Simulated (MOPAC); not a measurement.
# SnN2H6S (SMILES [NH2][SnH]([NH2])[SH]): AM1(5 orbitals) (active occupied 3, ci CISDT, root 1)

What is the electrostatic solvation energy at fixed shape (COSMO, acetonitrile) of SnN2H6S at AM1(5 orbitals) (active occupied 3, ci CISDT, root 1)? 

The calculation is run with MOPAC 23.2.5.

3 further runs of the same task are left out: 3 that didn't finish.

## Step 1: The structure to begin with

SnN2H6S: 10 atoms, total charge 0, spin state singlet. SMILES: `[NH2][SnH]([NH2])[SH]`. The shape comes from GFN2-xTB, which is rough for such elements, and wasn't checked as a minimum. This is one conformer, not always the lowest.

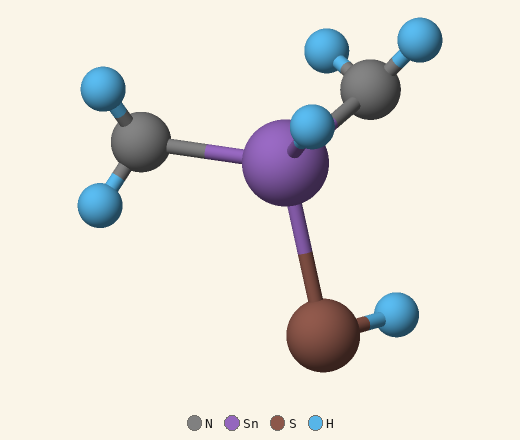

Viewed from a chosen angle; nitrogen grey, tin purple, sulfur brown, hydrogen blue.

## Step 2: The excited states at AM1(5 orbitals) (active occupied 3, ci CISDT, root 1)

Input file mol.xyz:

```xyz
10
H6N2SSn
N     -1.382000     0.842060    -0.595190
Sn     0.478030     0.317070     0.034210
N      0.183560    -1.142290     1.426880
S      1.442980    -0.750370    -1.874990
H     -1.582430     1.833250    -0.547250
H     -2.091280     0.374610    -0.044100
H      1.413090     1.682260     0.561590
H      0.264470    -0.834330     2.388090
H      0.830370    -1.913000     1.317730
H      0.443220    -0.409260    -2.666970
```

Input file calc.mop:

```
CISDT SCFCRT=1D-5 C.I.=(5,3) MECI 1SCF AM1 AUX(PRECISION=6) THREADS=1
H6N2SSn

N  -1.38200 1  0.84206 1 -0.59519 1
Sn  0.47803 1  0.31707 1  0.03421 1
N   0.18356 1 -1.14229 1  1.42688 1
S   1.44298 1 -0.75037 1 -1.87499 1
H  -1.58243 1  1.83325 1 -0.54725 1
H  -2.09128 1  0.37461 1 -0.04410 1
H   1.41309 1  1.68226 1  0.56159 1
H   0.26447 1 -0.83433 1  2.38809 1
H   0.83037 1 -1.91300 1  1.31773 1
H   0.44322 1 -0.40926 1 -2.66697 1
```

Command:

```console
$ obabel mol.xyz -omop -xk "CISDT SCFCRT=1D-5 C.I.=(5,3) MECI 1SCF AM1 AUX(PRECISION=6) THREADS=1" -O calc.mop
$ mopac calc.mop
```

calc.out:

```text
MOPAC v23.2.5
AM1 CALCULATION RESULTS
[...]
           Empirical Formula: H6 N2 Sn S  =    10 atoms
      MOLECULAR POINT GROUP   :   C1
[...]
     SCF FIELD WAS ACHIEVED
[...]
          FINAL HEAT OF FORMATION =         35.51813 KCAL/MOL =     148.60787 KJ/MOL
          COSMO AREA              =        134.19 SQUARE ANGSTROMS
          COSMO VOLUME            =        127.19 CUBIC ANGSTROMS
          IONIZATION POTENTIAL    =          9.130533 EV          STATE:   1 SINGLET A
          HOMO LUMO ENERGIES (EV) =         -9.131 -1.243
          NO. OF FILLED LEVELS    =         13
          MOLECULAR WEIGHT        =        184.8108         POINT GROUP:  C1
[...]
                             CARTESIAN COORDINATES
   1    N       -1.382000000     0.842060000    -0.595190000
   2   Sn        0.478030000     0.317070000     0.034210000
   3    N        0.183560000    -1.142290000     1.426880000
   4    S        1.442980000    -0.750370000    -1.874990000
   5    H       -1.582430000     1.833250000    -0.547250000
   6    H       -2.091280000     0.374610000    -0.044100000
   7    H        1.413090000     1.682260000     0.561590000
   8    H        0.264470000    -0.834330000     2.388090000
   9    H        0.830370000    -1.913000000     1.317730000
  10    H        0.443220000    -0.409260000    -2.666970000
           Empirical Formula: H6 N2 Sn S  =    10 atoms
[...]
              NET ATOMIC CHARGES AND DIPOLE CONTRIBUTIONS
  ATOM NO.   TYPE          CHARGE      No. of ELECS.   s-Pop       p-Pop
    1          N          -0.783088        5.7831     1.60442     4.17867
    2         Sn           1.875167        2.1248     1.12396     1.00087
    3          N          -0.764675        5.7647     1.60565     4.15903
    4          S          -0.638159        6.6382     1.91025     4.72790
    5          H           0.122098        0.8779     0.87790
    6          H           0.132229        0.8678     0.86777
    7          H          -0.323886        1.3239     1.32389
    8          H           0.119739        0.8803     0.88026
    9          H           0.135200        0.8648     0.86480
   10          H           0.125375        0.8746     0.87462
 DIPOLE           X         Y         Z       TOTAL
 POINT-CHG.     0.910     2.911     2.454     3.915
 HYBRID        -1.399     0.286     1.034     1.763
 SUM           -0.489     3.198     3.487     4.757
[...]
 * JOB ENDED NORMALLY *
[...]
```

Wall time 0.04 s (1 thread of Intel Xeon 6975P-C (Granite Rapids), shared host).

The roots found:

| excited state | energy (eV) | label |
| --- | --- | --- |
| 1 | 2.092 | triplet |
| 2 | 2.768 | singlet |
| 3 | 2.782 | triplet |
| 4 | 2.957 | triplet |
| 5 | 3.236 | singlet |
| 6 | 3.364 | singlet |
| 7 | 4.419 | triplet |
| 8 | 4.987 | singlet |
| 9 | 5.099 | triplet |
| 10 | 5.143 | singlet |
| 11 | 5.449 | triplet |
| 12 | 5.452 | quintet |
| 13 | 5.851 | singlet |
| 14 | 6.036 | triplet |
| 15 | 6.175 | triplet |
| 16 | 6.227 | quintet |
| 17 | 6.262 | singlet |
| 18 | 6.372 | triplet |
| 19 | 6.521 | singlet |
| 20 | 6.532 | triplet |

## Step 3: The excited states at AM1(5 orbitals) (COSMO acetonitrile, active occupied 3, ci CISDT, root 1)

Edit mol.xyz of step 2 so:

```diff
@@ -1,3 +1,3 @@
 10
-H6N2SSn
+excited of H6N2SSn
 N     -1.382000     0.842060    -0.595190
```

Input file mol.mop:

```
AM1 1SCF C.I.=(5,3) EPS=35.7 MECI CISDT SINGLET SCFCRT=1D-5 AUX(PRECISION=6) T=10M THREADS=1
excited of H6N2SSn

N  -1.38200 1  0.84206 1 -0.59519 1
Sn  0.47803 1  0.31707 1  0.03421 1
N   0.18356 1 -1.14229 1  1.42688 1
S   1.44298 1 -0.75037 1 -1.87499 1
H  -1.58243 1  1.83325 1 -0.54725 1
H  -2.09128 1  0.37461 1 -0.04410 1
H   1.41309 1  1.68226 1  0.56159 1
H   0.26447 1 -0.83433 1  2.38809 1
H   0.83037 1 -1.91300 1  1.31773 1
H   0.44322 1 -0.40926 1 -2.66697 1
```

Command:

```console
$ obabel mol.xyz -omop -xk "AM1 1SCF C.I.=(5,3) EPS=35.7 MECI CISDT SINGLET SCFCRT=1D-5 AUX(PRECISION=6) T=10M THREADS=1" -O mol.mop
$ mopac mol.mop
```

mol.out:

```text
MOPAC v23.2.5
AM1 CALCULATION RESULTS
[...]
           Empirical Formula: H6 N2 Sn S  =    10 atoms
      MOLECULAR POINT GROUP   :   C1
[...]
     SCF FIELD WAS ACHIEVED
[...]
          FINAL HEAT OF FORMATION =         17.39555 KCAL/MOL =      72.78298 KJ/MOL
          VAN DER WAALS AREA      =        134.19 SQUARE ANGSTROMS
          DIELECTRIC ENERGY       =         -0.90184 EV
          COSMO AREA              =        134.19 SQUARE ANGSTROMS
          COSMO VOLUME            =        127.19 CUBIC ANGSTROMS
          IONIZATION POTENTIAL    =          9.058166 EV          STATE:   1 SINGLET A
          HOMO LUMO ENERGIES (EV) =         -9.058 -0.656
          NO. OF FILLED LEVELS    =         13
          MOLECULAR WEIGHT        =        184.8108         POINT GROUP:  C1
[...]
                             CARTESIAN COORDINATES
   1    N       -1.382000000     0.842060000    -0.595190000
   2   Sn        0.478030000     0.317070000     0.034210000
   3    N        0.183560000    -1.142290000     1.426880000
   4    S        1.442980000    -0.750370000    -1.874990000
   5    H       -1.582430000     1.833250000    -0.547250000
   6    H       -2.091280000     0.374610000    -0.044100000
   7    H        1.413090000     1.682260000     0.561590000
   8    H        0.264470000    -0.834330000     2.388090000
   9    H        0.830370000    -1.913000000     1.317730000
  10    H        0.443220000    -0.409260000    -2.666970000
           Empirical Formula: H6 N2 Sn S  =    10 atoms
[...]
              NET ATOMIC CHARGES AND DIPOLE CONTRIBUTIONS
  ATOM NO.   TYPE          CHARGE      No. of ELECS.   s-Pop       p-Pop
    1          N          -0.837642        5.8376     1.60920     4.22844
    2         Sn           2.115336        1.8847     1.03289     0.85178
    3          N          -0.820016        5.8200     1.61214     4.20788
    4          S          -0.821268        6.8213     1.90666     4.91460
    5          H           0.139884        0.8601     0.86012
    6          H           0.131477        0.8685     0.86852
    7          H          -0.356141        1.3561     1.35614
    8          H           0.140555        0.8594     0.85945
    9          H           0.132405        0.8676     0.86759
   10          H           0.175409        0.8246     0.82459
 DIPOLE           X         Y         Z       TOTAL
 POINT-CHG.     0.281     3.759     3.366     5.053
 HYBRID        -1.204     0.250     0.929     1.541
 SUM           -0.923     4.009     4.294     5.947
[...]
 * JOB ENDED NORMALLY *
[...]
```

Wall time 0.04 s (1 thread of Intel Xeon 6975P-C (Granite Rapids), shared host).

The roots found:

| excited state | energy (eV) | label |
| --- | --- | --- |
| 1 | 2.755 | triplet |
| 2 | 3.077 | triplet |
| 3 | 3.245 | triplet |
| 4 | 3.350 | singlet |
| 5 | 3.407 | singlet |
| 6 | 3.643 | singlet |
| 7 | 4.617 | triplet |
| 8 | 5.284 | singlet |
| 9 | 6.055 | singlet |
| 10 | 6.037 | triplet |
| 11 | 6.107 | triplet |
| 12 | 6.151 | quintet |
| 13 | 5.735 | triplet |
| 14 | 6.010 | singlet |
| 15 | 6.483 | singlet |
| 16 | 6.617 | triplet |
| 17 | 6.511 | singlet |
| 18 | 6.712 | triplet |
| 19 | 6.266 | singlet |
| 20 | 6.346 | triplet |

## Step 4: Summary of results

At AM1(5 orbitals) (active occupied 3, ci CISDT, root 1):

| quantity | value |
| --- | --- |
| gas phase: dipole moment | 4.76 D |
| gas phase: HOMO energy | -9.13 eV |
| gas phase: LUMO energy | -1.24 eV |
| gas phase: HOMO–LUMO gap | 7.89 eV |
| gas phase: heat of formation | 35.5 kcal/mol |
| gas phase: lowest excitation energy within this active space | 2.09 eV |
| COSMO, acetonitrile: dipole moment | 5.95 D |
| COSMO, acetonitrile: HOMO energy | -9.06 eV |
| COSMO, acetonitrile: LUMO energy | -0.66 eV |
| COSMO, acetonitrile: HOMO–LUMO gap | 8.40 eV |
| COSMO, acetonitrile: heat of formation | 17.4 kcal/mol |
| COSMO, acetonitrile: lowest excitation energy within this active space | 2.75 eV |
| energy change from gas to solvent at fixed shape | -0.786 eV |

In words: The solvent model (COSMO, acetonitrile) lowers the energy by 0.79 eV (−75.8 kJ/mol) at the same shape. It holds the electrostatic part alone, without cavity or dispersion terms.
